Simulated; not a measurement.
Run report: Cs$_{7}$BiCa$_{8}$F$_{23}$, geometry relaxation (part 1 of 2)

Cs$_{7}$BiCa$_{8}$F$_{23}$ (defect cell, 39 atoms in the cell), computed with DFT, PBEsol, PAW, plane waves.

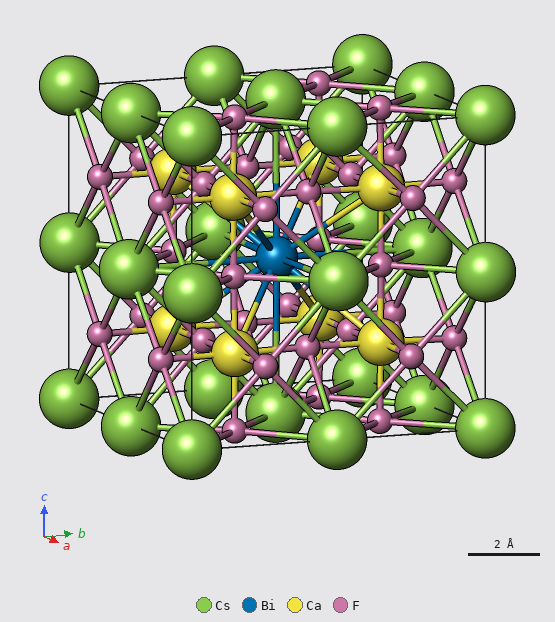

The starting structure (ball-and-stick view of the cell of the calculation, seen slightly off an axis).

Input file
```yaml
crystal:
  lattice:
    - [8.988828, 0.000000, 0.000000]
    - [0.000000, 8.988828, 0.000000]
    - [0.000000, 0.000000, 8.988828]
  atoms:
    - { symbol: Cs, position: [0.001417, 0.000249, 0.002040] }
    - { symbol: Cs, position: [0.003566, 0.001346, 0.500994] }
    - { symbol: Cs, position: [0.997728, 0.496490, 0.999114] }
    - { symbol: Cs, position: [0.999419, 0.500476, 0.505884] }
    - { symbol: Cs, position: [0.496610, 0.004158, 0.994402] }
    - { symbol: Cs, position: [0.499085, 0.996014, 0.496581] }
    - { symbol: Cs, position: [0.500174, 0.495684, 0.004950] }
    - { symbol: Bi, position: [0.501957, 0.498606, 0.501154], spin: 0.333 }
    - { symbol: Ca, position: [0.244209, 0.249646, 0.251188], spin: 0.333 }
    - { symbol: Ca, position: [0.244065, 0.251517, 0.751119], spin: 0.333 }
    - { symbol: Ca, position: [0.254669, 0.749789, 0.251528] }
    - { symbol: Ca, position: [0.245577, 0.750994, 0.749434] }
    - { symbol: Ca, position: [0.752796, 0.250465, 0.252500] }
    - { symbol: Ca, position: [0.749144, 0.246041, 0.751237] }
    - { symbol: Ca, position: [0.747384, 0.749462, 0.253879] }
    - { symbol: Ca, position: [0.753410, 0.749018, 0.747883] }
    - { symbol: F, position: [0.251671, 0.251846, 0.497777] }
    - { symbol: F, position: [0.246112, 0.748950, 0.998043] }
    - { symbol: F, position: [0.249938, 0.748395, 0.501900] }
    - { symbol: F, position: [0.750488, 0.250673, 0.005015] }
    - { symbol: F, position: [0.748228, 0.248780, 0.497298] }
    - { symbol: F, position: [0.750774, 0.745827, 0.002119] }
    - { symbol: F, position: [0.751007, 0.749321, 0.501031] }
    - { symbol: F, position: [0.999928, 0.251199, 0.250796] }
    - { symbol: F, position: [0.998787, 0.250774, 0.752288] }
    - { symbol: F, position: [0.000629, 0.747874, 0.248994] }
    - { symbol: F, position: [0.997685, 0.754404, 0.753159] }
    - { symbol: F, position: [0.496617, 0.248697, 0.252153] }
    - { symbol: F, position: [0.500164, 0.251480, 0.751557] }
    - { symbol: F, position: [0.500730, 0.745861, 0.250809] }
    - { symbol: F, position: [0.503616, 0.750061, 0.747925] }
    - { symbol: F, position: [0.253904, 0.999006, 0.249776] }
    - { symbol: F, position: [0.246346, 0.003027, 0.750360] }
    - { symbol: F, position: [0.247808, 0.495751, 0.250418] }
    - { symbol: F, position: [0.249934, 0.500491, 0.749182] }
    - { symbol: F, position: [0.749246, 0.999897, 0.248876] }
    - { symbol: F, position: [0.749068, 0.000019, 0.750471] }
    - { symbol: F, position: [0.748295, 0.500022, 0.255262] }
    - { symbol: F, position: [0.752733, 0.501117, 0.751698] }
  symmetry: { detect: false }
kpoints:
  mp_grid: { grid: [1, 1, 1], shift: [0.25, 0.25, 0.25] }
hamiltonian:
  xc: pbesol
magnetization:
  spin_polarized: true
  initial_magnetization: 1
  spin_locking: { lock_magnetization: hard }
scf:
  occupations: { method: fermi_dirac, width: 0.01 }
relax:
  f_tol: 0.03
  max_steps: 80
  escape_saddle: false
  adjacent_minimum: "off"
output:
  forces: true
  eigenvalues: true
  populations: true
```

Run as:
```bash
dft run in.yaml --threads 12 --pin off --max-ram 22800MiB --runs-dir r --events-out ev --progress --plain
```

Log
```
Pseudopotentials: kind: paw
Functional definition: PBEsol
  exchange = pbesol_x
  correlation = pbesol_c
Crystal: 39 atoms, lattice volume = 726.289 Å³
Basis set: ecut = 420 eV, 14147 PW (Γ), exchange–correlation on 128×128×128 points (8 copies of the dense FFT grid, shifted against one another)
Bands: 199, of which v1, the nominal top of the filled ones, is band 160 counted from 1 (159 counted from 0)
Symmetry: 1 space group operations
k-points: 1
Non-local potential: Cs, projectors of the file, l = 0: 3, l = 1: 2, l = 2: 2, l = 3: 2
Non-local potential: Bi, projectors of the file, l = 0: 2, l = 1: 2, l = 2: 2, l = 3: 2
Non-local potential: Ca, projectors of the file, l = 0: 3, l = 1: 2, l = 2: 2
Non-local potential: F, projectors of the file, l = 0: 2, l = 1: 2, l = 2: 1
PAW form: soft (Blöchl's): semilocal exchange-correlation on the pseudo side does not see the compensation charge
PAW frozen core: Cs, regenerated for the run's functional, and the local potential with it (the file was generated under x = pbe(κ = 0.804, μ = 0.2195149727645171), c = pbe(β = 0.06672455060314922))
PAW frozen core: Bi, regenerated for the run's functional, and the local potential with it (the file was generated under x = pbe(κ = 0.804, μ = 0.2195149727645171), c = pbe(β = 0.06672455060314922))
PAW frozen core: Ca, regenerated for the run's functional, and the local potential with it (the file was generated under x = pbe(κ = 0.804, μ = 0.2195149727645171), c = pbe(β = 0.06672455060314922))
PAW frozen core: F, regenerated for the run's functional, and the local potential with it (the file was generated under x = pbe(κ = 0.804, μ = 0.2195149727645171), c = pbe(β = 0.06672455060314922))
PAW one-centre angular grid: Cs, 194 points (default); XC on 64 Gauss nodes
PAW one-centre angular grid: Bi, 590 points (default); XC on 64 Gauss nodes
PAW one-centre angular grid: Ca, 110 points (default); XC on 64 Gauss nodes
PAW one-centre angular grid: F, 110 points (default); XC on 64 Gauss nodes
Initial density: superposition of atomic densities (chi_scale 0.1, normalization cell, long waves kept (reshape's long-wave potential 0.27 eV rms))
Starting moments: Σ|m| = 1 μB on 39 of 39 sites
Initial wavefunctions: pseudopotential atomic-orbital guess
Functional: x = pbesol(κ = 0.804, μ = 0.12345679012345678), c = pbesol(β = 0.046)
SCF iter   1: F=—  HF=-84226.094733 eV  |F-HF|=—  |Δ(HF+E_count)|=         —  Δρ=1.00e-1 (↑1.00e-1 ↓1.00e-1)  dr2=3.05e2  dr2_m=1.16e-1  M=1.000 μB ∫|m|=1.099 μB  β_m=0.30  ethr=3.10e-3  ⟨swp⟩=11.5  Hψ=2225  notcnv=0  defer=16
preconditioner: auto → Resta (q_TF=auto, 2.379 Å⁻¹)  ε∞=7.9  [insulator: Δε(μ)=0.022 eV  Ē_g=7.127 eV  σ=0.010 eV  W_gap=0.50  n_scr=170 (ndim 8)  ℏωp=18.7 eV  f_vac=0.000  D(μ)=37.36/eV (n_scr^D=364)  ε∞_Penn≈7.9]
spin=Collinear: Resta preconditioning applied to the charge; magnetization (m = ρ↑ − ρ↓) channel mixes plain (no charge-response kernel on spin).
SCF iter   2: F=—  HF=-84171.536383 eV  |F-HF|=—  |Δ(HF+E_count)|=    5.46e1  Δρ=2.30e-2 (↑2.03e-2 ↓2.30e-2)  dr2=2.69e1  dr2_m=1.85e-1  M=1.000 μB ∫|m|=1.035 μB  β_m=0.33  ethr=3.10e-3  ⟨swp⟩=4.0  Hψ=953  notcnv=0  defer=67
SCF iter   3: F=—  HF=-84167.421530 eV  |F-HF|=—  |Δ(HF+E_count)|=    4.11e0  Δρ=1.33e-2 (↑1.28e-2 ↓1.33e-2)  dr2=8.53e0  dr2_m=8.64e-2  M=1.000 μB ∫|m|=1.068 μB  β_m=0.51  ethr=3.10e-3  ⟨swp⟩=5.5  Hψ=632  notcnv=0  defer=63
SCF iter   4: F=—  HF=-84165.778052 eV  |F-HF|=—  |Δ(HF+E_count)|=    1.64e0  Δρ=8.03e-3 (↑7.83e-3 ↓8.03e-3)  dr2=3.09e0  dr2_m=7.72e-2  M=1.000 μB ∫|m|=1.948 μB  β_m=0.69  ethr=2.67e-3  ⟨swp⟩=2.5  Hψ=656  notcnv=0  defer=68
SCF iter   5: F=—  HF=-84165.418893 eV  |F-HF|=—  |Δ(HF+E_count)|=   3.59e-1  Δρ=4.82e-3 (↑3.66e-3 ↓4.82e-3)  dr2=1.24e0  dr2_m=2.29e-2  M=1.000 μB ∫|m|=2.837 μB  β_m=0.77  ethr=9.68e-4  ⟨swp⟩=3.5  Hψ=673  notcnv=0  defer=68
SCF iter   6: F=—  HF=-84165.334772 eV  |F-HF|=—  |Δ(HF+E_count)|=   8.41e-2  Δρ=3.21e-3 (↑3.08e-3 ↓3.21e-3)  dr2=9.12e-1  dr2_m=7.03e-3  M=1.000 μB ∫|m|=2.886 μB  β_m=0.72  ethr=3.89e-4  ⟨swp⟩=3.0  Hψ=759  notcnv=0  defer=69
SCF iter   7: F=—  HF=-84165.245574 eV  |F-HF|=—  |Δ(HF+E_count)|=   8.92e-2  Δρ=4.35e-3 (↑4.35e-3 ↓1.56e-3)  dr2=6.14e-1  dr2_m=2.80e-2  M=1.000 μB ∫|m|=2.797 μB  β_m=0.72  ethr=2.86e-4  ⟨swp⟩=2.5  Hψ=462  notcnv=0  defer=69
SCF iter   8: F=—  HF=-84165.243797 eV  |F-HF|=—  |Δ(HF+E_count)|=   1.78e-3  Δρ=3.10e-3 (↑3.10e-3 ↓1.63e-3)  dr2=5.17e-1  dr2_m=1.32e-2  M=1.000 μB ∫|m|=2.800 μB  β_m=0.86  ethr=1.92e-4  ⟨swp⟩=2.0  Hψ=428  notcnv=0  defer=69
SCF iter   9: F=—  HF=-84165.211708 eV  |F-HF|=—  |Δ(HF+E_count)|=   3.21e-2  Δρ=1.38e-3 (↑1.20e-3 ↓1.38e-3)  dr2=2.82e-2  dr2_m=5.37e-3  M=1.000 μB ∫|m|=2.357 μB  β_m=0.80  ethr=1.62e-4  ⟨swp⟩=3.0  Hψ=604  notcnv=0  defer=69
SCF iter  10: F=—  HF=-84165.312779 eV  |F-HF|=—  |Δ(HF+E_count)|=   1.01e-1  Δρ=4.15e-3 (↑2.85e-3 ↓4.15e-3)  dr2=5.96e-1  dr2_m=6.14e-2  M=1.000 μB ∫|m|=2.105 μB  β_m=0.80  ethr=8.83e-6  ⟨swp⟩=5.5  Hψ=799  notcnv=0  defer=68
SCF iter  11: F=—  HF=-84165.338055 eV  |F-HF|=—  |Δ(HF+E_count)|=   2.53e-2  Δρ=3.60e-3 (↑2.19e-3 ↓3.60e-3)  dr2=4.89e-1  dr2_m=4.28e-2  M=1.000 μB ∫|m|=2.135 μB  β_m=0.79  ethr=8.83e-6  ⟨swp⟩=4.0  Hψ=613  notcnv=0  defer=68
SCF iter  12: F=—  HF=-84165.353470 eV  |F-HF|=—  |Δ(HF+E_count)|=   1.54e-2  Δρ=1.81e-3 (↑1.81e-3 ↓8.23e-4)  dr2=5.52e-2  dr2_m=2.62e-3  M=1.000 μB ∫|m|=2.366 μB  β_m=0.72  ethr=8.83e-6  ⟨swp⟩=5.0  Hψ=839  notcnv=0  defer=68
SCF iter  13: F=—  HF=-84165.347833 eV  |F-HF|=—  |Δ(HF+E_count)|=   5.64e-3  Δρ=9.57e-4 (↑9.57e-4 ↓7.20e-4)  dr2=3.09e-2  dr2_m=2.58e-3  M=1.000 μB ∫|m|=2.315 μB  β_m=0.86  ethr=8.83e-6  ⟨swp⟩=2.5  Hψ=667  notcnv=0  defer=68
SCF iter  14: F=—  HF=-84165.348570 eV  |F-HF|=—  |Δ(HF+E_count)|=   7.38e-4  Δρ=6.07e-4 (↑6.07e-4 ↓5.04e-4)  dr2=1.42e-2  dr2_m=9.79e-4  M=1.000 μB ∫|m|=2.324 μB  β_m=0.93  ethr=8.83e-6  ⟨swp⟩=3.0  Hψ=572  notcnv=0  defer=68
SCF iter  15: F=—  HF=-84165.350354 eV  |F-HF|=—  |Δ(HF+E_count)|=   1.78e-3  Δρ=3.02e-4 (↑2.70e-4 ↓3.02e-4)  dr2=3.29e-3  dr2_m=2.46e-4  M=1.000 μB ∫|m|=2.336 μB  β_m=0.96  ethr=4.46e-6  ⟨swp⟩=3.0  Hψ=753  notcnv=0  defer=68
SCF iter  16: F=—  HF=-84165.350920 eV  |F-HF|=—  |Δ(HF+E_count)|=   5.66e-4  Δρ=2.55e-4 (↑2.55e-4 ↓1.89e-4)  dr2=1.34e-3  dr2_m=1.61e-4  M=1.000 μB ∫|m|=2.343 μB  β_m=0.97  ethr=1.03e-6  ⟨swp⟩=2.0  Hψ=628  notcnv=0  defer=68
SCF iter  17: F=—  HF=-84165.352387 eV  |F-HF|=—  |Δ(HF+E_count)|=   1.47e-3  Δρ=2.48e-4 (↑2.48e-4 ↓1.24e-4)  dr2=1.07e-3  dr2_m=1.26e-4  M=1.000 μB ∫|m|=2.352 μB  β_m=0.99  ethr=4.19e-7  ⟨swp⟩=3.0  Hψ=830  notcnv=0  defer=68
SCF iter  18: F=—  HF=-84165.352586 eV  |F-HF|=—  |Δ(HF+E_count)|=   1.99e-4  Δρ=1.71e-4 (↑9.36e-5 ↓1.71e-4)  dr2=1.04e-3  dr2_m=5.31e-5  M=1.000 μB ∫|m|=2.362 μB  β_m=0.88  ethr=3.36e-7  ⟨swp⟩=2.5  Hψ=723  notcnv=0  defer=68
SCF iter  19: F=—  HF=-84165.352657 eV  |F-HF|=—  |Δ(HF+E_count)|=   7.06e-5  Δρ=1.11e-4 (↑1.11e-4 ↓5.90e-5)  dr2=8.99e-5  dr2_m=4.14e-5  M=1.000 μB ∫|m|=2.352 μB  β_m=0.78  ethr=3.25e-7  ⟨swp⟩=2.0  Hψ=626  notcnv=0  defer=68
SCF iter  20: F=—  HF=-84165.353111 eV  |F-HF|=—  |Δ(HF+E_count)|=   4.55e-4  Δρ=1.40e-4 (↑1.02e-4 ↓1.40e-4)  dr2=9.42e-4  dr2_m=5.67e-5  M=1.000 μB ∫|m|=2.338 μB  β_m=0.78  ethr=2.82e-8  ⟨swp⟩=3.5  Hψ=850  notcnv=0  defer=68
relax step   1: F+E_penalty+E_count = -84165.35359270 eV  Δ(F+E_penalty+E_count) = +0.000e0 eV  max|allowed force component| = 1.065e0 eV/Å  Δτ_max = 0.0000 Å  (32 SCF iters, dr2 threshold 2.25e-5 eV, accepted)
Initial density: handed on by an earlier stage of this run
Starting moments: Σ|m| = 1 μB on 39 of 39 sites; this step starts from the density that it was given
Initial wavefunctions: those handed on with the density
preconditioner: auto → Resta (q_TF=auto, 2.379 Å⁻¹)  ε∞=3.0  [insulator: Δε(μ)=0.391 eV  Ē_g=16.767 eV  σ=0.010 eV  W_gap=1.00  n_scr=170 (ndim 8)  ℏωp=24.0 eV  f_vac=0.016  D(μ)=0.00/eV (n_scr^D=0)  ε∞_Penn≈3.0]
spin=Collinear: Resta preconditioning applied to the charge; magnetization (m = ρ↑ − ρ↓) channel mixes plain (no charge-response kernel on spin).
relax step   2: F+E_penalty+E_count = -84166.44199510 eV  Δ(F+E_penalty+E_count) = -1.088e0 eV  max|allowed force component| = 1.041e0 eV/Å  Δτ_max = 0.1949 Å  (16 SCF iters, dr2 threshold 7.09e-5 eV, accepted)
preconditioner: auto → Resta (q_TF=auto, 2.379 Å⁻¹)  ε∞=3.1  [insulator: Δε(μ)=0.640 eV  Ē_g=16.685 eV  σ=0.010 eV  W_gap=1.00  n_scr=170 (ndim 8)  ℏωp=24.0 eV  f_vac=0.034  D(μ)=0.00/eV (n_scr^D=0)  ε∞_Penn≈3.1]
spin=Collinear: Resta preconditioning applied to the charge; magnetization (m = ρ↑ − ρ↓) channel mixes plain (no charge-response kernel on spin).
relax step   3: F+E_penalty+E_count = -84166.62141320 eV  Δ(F+E_penalty+E_count) = -1.794e-1 eV  max|allowed force component| = 8.842e-1 eV/Å  Δτ_max = 0.1902 Å  (12 SCF iters, dr2 threshold 6.78e-5 eV, accepted)
preconditioner: auto → Resta (q_TF=auto, 2.379 Å⁻¹)  ε∞=3.1  [insulator: Δε(μ)=0.719 eV  Ē_g=16.693 eV  σ=0.010 eV  W_gap=1.00  n_scr=170 (ndim 8)  ℏωp=24.0 eV  f_vac=0.031  D(μ)=0.00/eV (n_scr^D=0)  ε∞_Penn≈3.1]
spin=Collinear: Resta preconditioning applied to the charge; magnetization (m = ρ↑ − ρ↓) channel mixes plain (no charge-response kernel on spin).
relax step   4: F+E_penalty+E_count = -84166.82956040 eV  Δ(F+E_penalty+E_count) = -2.081e-1 eV  max|allowed force component| = 9.814e-2 eV/Å  Δτ_max = 0.0874 Å  (6 SCF iters, dr2 threshold 1.00e-4 eV, accepted)
preconditioner: auto → Resta (q_TF=auto, 2.379 Å⁻¹)  ε∞=3.1  [insulator: Δε(μ)=0.698 eV  Ē_g=16.717 eV  σ=0.010 eV  W_gap=1.00  n_scr=170 (ndim 8)  ℏωp=24.0 eV  f_vac=0.031  D(μ)=0.00/eV (n_scr^D=0)  ε∞_Penn≈3.1]
spin=Collinear: Resta preconditioning applied to the charge; magnetization (m = ρ↑ − ρ↓) channel mixes plain (no charge-response kernel on spin).
relax step   5: F+E_penalty+E_count = -84166.85409268 eV  Δ(F+E_penalty+E_count) = -2.453e-2 eV  max|allowed force component| = 9.097e-2 eV/Å  Δτ_max = 0.0275 Å  (16 SCF iters, accepted)
preconditioner: auto → Resta (q_TF=auto, 2.379 Å⁻¹)  ε∞=3.1  [insulator: Δε(μ)=0.675 eV  Ē_g=16.723 eV  σ=0.010 eV  W_gap=1.00  n_scr=170 (ndim 8)  ℏωp=24.0 eV  f_vac=0.031  D(μ)=0.00/eV (n_scr^D=0)  ε∞_Penn≈3.1]
spin=Collinear: Resta preconditioning applied to the charge; magnetization (m = ρ↑ − ρ↓) channel mixes plain (no charge-response kernel on spin).
relax step   6: F+E_penalty+E_count = -84166.87379897 eV  Δ(F+E_penalty+E_count) = -1.971e-2 eV  max|allowed force component| = 7.583e-2 eV/Å  Δτ_max = 0.0758 Å  (12 SCF iters, accepted)
preconditioner: auto → Resta (q_TF=auto, 2.379 Å⁻¹)  ε∞=3.1  [insulator: Δε(μ)=0.672 eV  Ē_g=16.718 eV  σ=0.010 eV  W_gap=1.00  n_scr=170 (ndim 8)  ℏωp=24.0 eV  f_vac=0.031  D(μ)=0.00/eV (n_scr^D=0)  ε∞_Penn≈3.1]
spin=Collinear: Resta preconditioning applied to the charge; magnetization (m = ρ↑ − ρ↓) channel mixes plain (no charge-response kernel on spin).
relax step   7: F+E_penalty+E_count = -84166.87766677 eV  Δ(F+E_penalty+E_count) = -3.868e-3 eV  max|allowed force component| = 3.397e-2 eV/Å  Δτ_max = 0.0336 Å  (5 SCF iters, dr2 threshold 4.00e-6 eV, accepted)
preconditioner: auto → Resta (q_TF=auto, 2.379 Å⁻¹)  ε∞=3.1  [insulator: Δε(μ)=0.680 eV  Ē_g=16.719 eV  σ=0.010 eV  W_gap=1.00  n_scr=170 (ndim 8)  ℏωp=24.0 eV  f_vac=0.031  D(μ)=0.00/eV (n_scr^D=0)  ε∞_Penn≈3.1]
spin=Collinear: Resta preconditioning applied to the charge; magnetization (m = ρ↑ − ρ↓) channel mixes plain (no charge-response kernel on spin).
SCF iter   3: F=—  HF=-84166.878979 eV  |F-HF|=—  |Δ(HF+E_count)|=   3.39e-3  Δρ=1.41e-4 (↑1.41e-4 ↓1.37e-4)  dr2=2.86e-4  dr2_m=9.92e-6  M=1.000 μB ∫|m|=1.918 μB  β_m=0.55  ethr=3.64e-6  ⟨swp⟩=3.0  Hψ=649  notcnv=0  defer=70
SCF iter   4: F=—  HF=-84166.878962 eV  |F-HF|=—  |Δ(HF+E_count)|=   1.70e-5  Δρ=6.25e-5 (↑6.25e-5 ↓5.78e-5)  dr2=5.20e-5  dr2_m=1.88e-6  M=1.000 μB ∫|m|=1.918 μB  β_m=0.63  ethr=8.98e-8  ⟨swp⟩=2.0  Hψ=636  notcnv=0  defer=70
SCF iter   5: F=—  HF=-84166.880004 eV  |F-HF|=—  |Δ(HF+E_count)|=   1.04e-3  Δρ=1.06e-5 (↑1.06e-5 ↓1.06e-5)  dr2=3.60e-6  dr2_m=8.23e-8  M=1.000 μB ∫|m|=1.918 μB  β_m=0.80  ethr=1.63e-8  ⟨swp⟩=2.0  Hψ=636  notcnv=0  defer=70
SCF iter   6: F=—  HF=-84166.880007 eV  |F-HF|=—  |Δ(HF+E_count)|=   2.50e-6  Δρ=6.78e-6 (↑6.78e-6 ↓5.99e-6)  dr2=6.42e-7  dr2_m=5.25e-8  M=1.000 μB ∫|m|=1.918 μB  β_m=0.77  ethr=1.13e-9  ⟨swp⟩=2.0  Hψ=631  notcnv=0  defer=70
SCF iter   7: F=—  HF=-84166.880007 eV  |F-HF|=—  |Δ(HF+E_count)|=   3.27e-7  Δρ=4.22e-6 (↑4.22e-6 ↓3.94e-6)  dr2=1.99e-7  dr2_m=4.10e-8  M=1.000 μB ∫|m|=1.918 μB  β_m=0.76  ethr=2.01e-10  ⟨swp⟩=2.0  Hψ=631  notcnv=0  defer=70
iter 8 did not close the SCF: its close was put off for a magnetic moment that had not settled (scf_convergence_deferred on its scf_iter line)
SCF iter   8: F=-84166.880007 eV  HF=-84166.880007 eV  |F-HF|=8.53e-8  |Δ(HF+E_count)|=   1.76e-7  Δρ=2.36e-6 (↑2.30e-6 ↓2.36e-6)  dr2=2.80e-8  dr2_m=3.21e-8  M=1.000 μB ∫|m|=1.918 μB  β_m=0.88  ethr=3.13e-11  ⟨swp⟩=13.0  Hψ=1973  notcnv=0
iter 9 did not close the SCF: its close was put off for a magnetic moment that had not settled (scf_convergence_deferred on its scf_iter line)
SCF iter   9: F=-84166.880008 eV  HF=-84166.880008 eV  |F-HF|=5.60e-8  |Δ(HF+E_count)|=   2.12e-7  Δρ=2.02e-6 (↑2.02e-6 ↓1.84e-6)  dr2=1.29e-8  dr2_m=2.29e-8  M=1.000 μB ∫|m|=1.918 μB  β_m=0.94  ethr=8.79e-12  ⟨swp⟩=1.0  Hψ=1199  notcnv=0
iter 10 did not close the SCF: its close was put off for a magnetic moment that had not settled (scf_convergence_deferred on its scf_iter line)
SCF iter  10: F=-84166.880008 eV  HF=-84166.880008 eV  |F-HF|=2.83e-8  |Δ(HF+E_count)|=   2.59e-7  Δρ=1.49e-6 (↑1.48e-6 ↓1.49e-6)  dr2=9.12e-9  dr2_m=1.25e-8  M=1.000 μB ∫|m|=1.918 μB  β_m=0.97  ethr=4.06e-12  ⟨swp⟩=1.5  Hψ=1303  notcnv=0
iter 11 did not close the SCF: its close was put off for a magnetic moment that had not settled (scf_convergence_deferred on its scf_iter line)
SCF iter  11: F=-84166.880008 eV  HF=-84166.880008 eV  |F-HF|=3.83e-9  |Δ(HF+E_count)|=   2.22e-7  Δρ=1.37e-6 (↑1.37e-6 ↓1.08e-6)  dr2=1.45e-8  dr2_m=5.38e-9  M=1.000 μB ∫|m|=1.918 μB  β_m=0.99  ethr=2.86e-12  ⟨swp⟩=2.0  Hψ=1448  notcnv=0
iter 12 did not close the SCF: its close was put off for a magnetic moment that had not settled (scf_convergence_deferred on its scf_iter line)
SCF iter  12: F=-84166.880008 eV  HF=-84166.880008 eV  |F-HF|=5.56e-9  |Δ(HF+E_count)|=   9.23e-8  Δρ=8.61e-7 (↑7.76e-7 ↓8.61e-7)  dr2=5.30e-9  dr2_m=3.14e-9  M=1.000 μB ∫|m|=1.918 μB  β_m=0.99  ethr=2.86e-12  ⟨swp⟩=1.5  Hψ=1389  notcnv=0
iter 13 did not close the SCF: its close was put off for a magnetic moment that had not settled (scf_convergence_deferred on its scf_iter line)
SCF iter  13: F=-84166.880008 eV  HF=-84166.880008 eV  |F-HF|=3.29e-9  |Δ(HF+E_count)|=   3.69e-8  Δρ=6.36e-7 (↑5.71e-7 ↓6.36e-7)  dr2=2.87e-9  dr2_m=1.87e-9  M=1.000 μB ∫|m|=1.918 μB  β_m=1.00  ethr=1.66e-12  ⟨swp⟩=1.0  Hψ=1257  notcnv=0
SCF iter  14: F=-84166.880008 eV  HF=-84166.880008 eV  |F-HF|=6.69e-10  |Δ(HF+E_count)|=   2.95e-8  Δρ=5.22e-7 (↑5.22e-7 ↓4.57e-7)  dr2=3.01e-9  dr2_m=5.93e-10  M=1.000 μB ∫|m|=1.918 μB  ethr=1.00e-12  ⟨swp⟩=1.0  Hψ=1295  notcnv=0
SCF 8 converged in 14 iterations: F = -84166.880008 eV  dr2 = 3.01e-9
  greatest PAW one-centre occupation: 0.996 electrons in one spin orbital (limit 2), on the Ca atom at site 14 (counted from 0), in its partial waves of l = 0
relax step   8: F+E_penalty+E_count = -84166.88000818 eV  Δ(F+E_penalty+E_count) = -2.341e-3 eV  max|allowed force component| = 1.547e-2 eV/Å  Δτ_max = 0.0375 Å  (14 SCF iters, accepted)
```
